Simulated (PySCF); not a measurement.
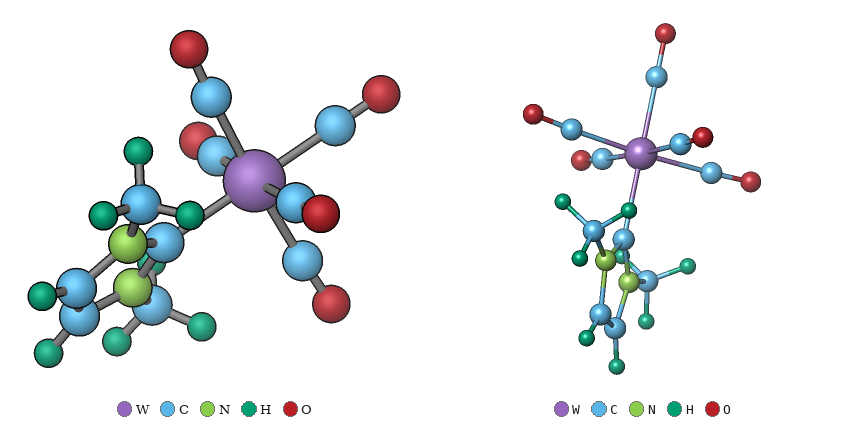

Source: calculation with PySCF.

Two views of one molecule.

The species is neutral and a spin singlet.

Q: Which formula does it have?

A: C10H8N2O5W, 26 atoms: 10 carbon, 8 hydrogen, 2 nitrogen, 5 oxygen and 1 tungsten.

Q: How many bonds of each kind are drawn?

A: 8 C–H, 6 C–N, 6 C–W, 5 C–O, 1 C–C.

Q: Give a SMILES string for it.

A: Cn1cc[n+](C)[c-]1->[W](<-[C-]#[O+])(<-[C-]#[O+])(<-[C-]#[O+])(<-[C-]#[O+])<-[C-]#[O+]

Cost: the PBE0-D3(BJ)/def2-SVP geometry optimisation behind this (26 atoms in its input) took 9.2 min (wall time) on 2 threads of Intel Xeon 6975P-C, with a peak memory of 3.1 GiB. The host was shared with other jobs, which can slow a run.
